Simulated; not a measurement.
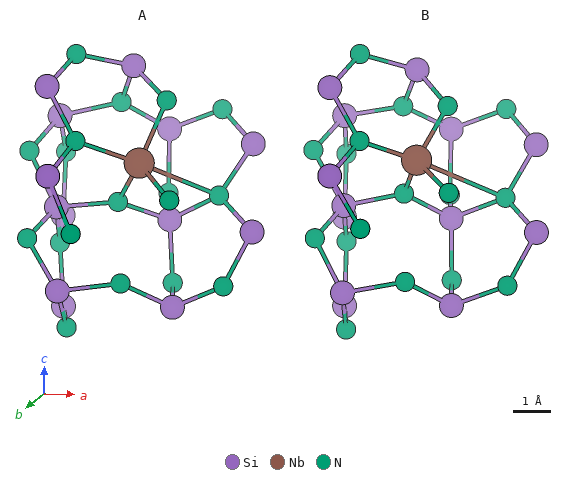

Two geometries of a defect cell of composition Si₁₆NbN₂₄ (cell charge +1), drawn at one scale. One is the start of a relaxation, the other its converged end. Style: ball-and-stick. Shown: the atoms within 4.2 Å of the atom that moves most (axes of the cell of the calculation (origin shifted)), from a free direction.

Level of theory: DFT, PBEsol, PAW, plane waves. Set-up: plane-wave cutoff 420 eV; k-point mesh 1 × 1 × 1; mesh shifted by (0.25, 0.25, 0.25); collinear spin; atoms relaxed in a fixed cell; force threshold 0.03 eV/Å; at most 80 steps.

Which of the two is the end point?

Structure A is the relaxed one. The atom that moves furthest is an N atom (0.28 Å along [1 3 −1]). By element the largest moves are N 0.28 Å, Nb 0.18 Å, Si 0.14 Å. The cell stays as it was. Among the contacts that change: N–Nb 1.680 → 1.965 Å, N–Nb 3.059 → 2.792 Å, N–Nb 1.749 → 1.947 Å, N–Nb 1.726 → 1.832 Å. Bond angles that change, for instance: Si–N–Si 120.3° → 133.3°, Si–N–Nb 120.1° → 108.6°, Si–N–Nb 125.7° → 114.2°. The energy falls by 4.270 eV per cell of the calculation in 8 geometry steps. Largest force component: 12 eV/Å at the start, 0.03 eV/Å at the end. The program noted that the starting moments weren't kept.

Limits of the set-up: the periodic images lie only 7.6 Å apart, so the values are limited by the cell's size; the cell is charged, on a uniform background, and energies carry no finite-size correction.

Cost: the PBEsol relaxation behind this (41 atoms in its input) took 36 s of wall time on 7 threads of Arm Neoverse V2. Launch command: `dft run in.yaml --threads 7 --pin off --max-ram 13300MiB --runs-dir r --events-out ev --progress --plain`. The host was shared, so the time is rough. The program was a development build.
